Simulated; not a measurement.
## LaF3: one change and its effect

System: LaF3.
Method of the first run: RKS PBE0-D4/def2-TZVP.

The geometry comes from this level: PBE0-D4/def2-TZVP. Text and figures count atoms from 1; the logs count them from 0 in places.

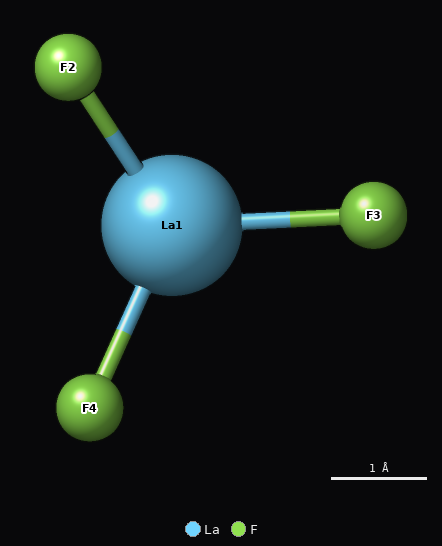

The structure as given in the input (ball-and-stick view, seen on its broad side; atoms are numbered from 1 in the order of the input). Sticks mark near contacts.

Input, the first run:
```yaml
crystal:
  periodic: [false, false, false]
  atoms:
    - {symbol: La, position_ang: [-0.002134, 0.001897, 0.368705]}
    - {symbol: F, position_ang: [2.086705, -0.025621, -0.110658]}
    - {symbol: F, position_ang: [-1.020612, 1.818409, -0.138145]}
    - {symbol: F, position_ang: [-1.063969, -1.794675, -0.119901]}
basis:
  gaussian: {orbitals: def2-TZVP, initial_orbitals: start.molden}
hamiltonian: {xc: pbe0, dispersion: d4}
scf: {omitted_lower_state_checks: [starts]}
output: {orbitals: {seedname: orbitals}}
```

Launched with:
```bash
dft run in.yaml --threads 4 --pin off --events-out ev --progress --plain --max-ram 3916MiB
```

Hardware: 4 threads of Arm Neoverse V2, 23 GiB of memory available, shared host.

Output (the first run):
```
Functional definition: PBE0
  parameter a = 0.25
  parameter kappa = 0.804
  parameter beta = 0.06672455060314922
  exchange = (1 - a)*pbe_x(kappa = kappa, mu = beta*pi^2/3) + a*exact_x
  correlation = pbe_c(beta = beta)
these checks for a lower state are left out or cut short: starts
822 factors; their error is unknown
mean field evaluation 1: about -9008.5089 eV, gradient 2.0e2 eV
mean field evaluation 2: about -9012.4701 eV, gradient 4.5e0 eV
mean field evaluation 4: about -9012.5673 eV, gradient 1.3e-1 eV
mean field -9012.56735097 eV, -331.2057412108 hartree, gradient 4.5e-5 eV, S^2 0.000000; 0 other end points of the search recorded, 0 dependent functions left out
reference -9012.56740952 eV, -331.2057433624 hartree; 19, 19 occupied and 114, 114 virtual orbitals, 822 factors
Total energy: -9012.62654646 eV, -331.2079166047 hartree
Checks for a lower state left out: starts
```

For the second run the input was changed thus:
```diff
-  gaussian: {orbitals: def2-TZVP, initial_orbitals: start.molden}
+  gaussian: {orbitals: def2-TZVPD, initial_orbitals: start.molden}
```

Predict how the results change.

The total energy of the second run is 2.8 kcal/mol lower, which measures the change of settings and not a stability. The HOMO goes from −9.90 to −9.96 eV. The basis functions go from 133 to 163.

Output (the second run):
```
Functional definition: PBE0
  parameter a = 0.25
  parameter kappa = 0.804
  parameter beta = 0.06672455060314922
  exchange = (1 - a)*pbe_x(kappa = kappa, mu = beta*pi^2/3) + a*exact_x
  correlation = pbe_c(beta = beta)
these checks for a lower state are left out or cut short: starts
979 factors; their error is unknown
mean field evaluation 1: about -9012.5315 eV, gradient 6.5e0 eV
mean field evaluation 2: about -9012.6529 eV, gradient 1.8e-1 eV
mean field evaluation 4: about -9012.6892 eV, gradient 2.4e-4 eV
mean field -9012.68921811 eV, -331.2102197455 hartree, gradient 1.8e-5 eV, S^2 0.000000; 0 other end points of the search recorded, 0 dependent functions left out
reference -9012.68926505 eV, -331.2102214705 hartree; 19, 19 occupied and 144, 144 virtual orbitals, 979 factors
Total energy: -9012.74840199 eV, -331.2123947127 hartree
Checks for a lower state left out: starts
```

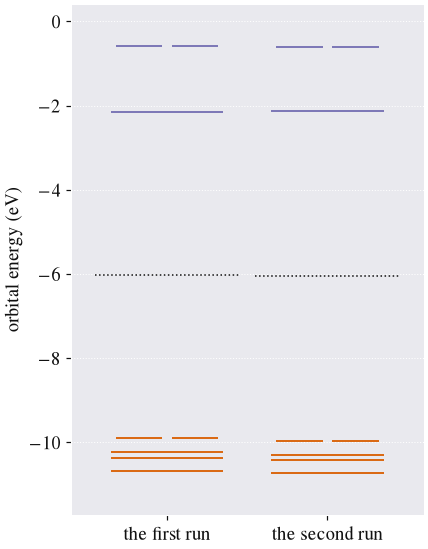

The five highest filled and three lowest empty orbital energies of the two runs; the dotted lines part filled from empty levels. The HOMO–LUMO gap is 7.75 eV in the first run and 7.82 eV in the second run.

The two runs side by side:

| quantity | the first run | the second run |
| --- | --- | --- |
| outcome | converged | converged |
| total energy (hartree) | −331.207917 | −331.212395 |
| HOMO (eV) | −9.90 | −9.96 |
| LUMO (eV) | −2.15 | −2.13 |
| basis functions | 133 | 163 |
| wall time (shared host) | 1 s | 1.7 s |
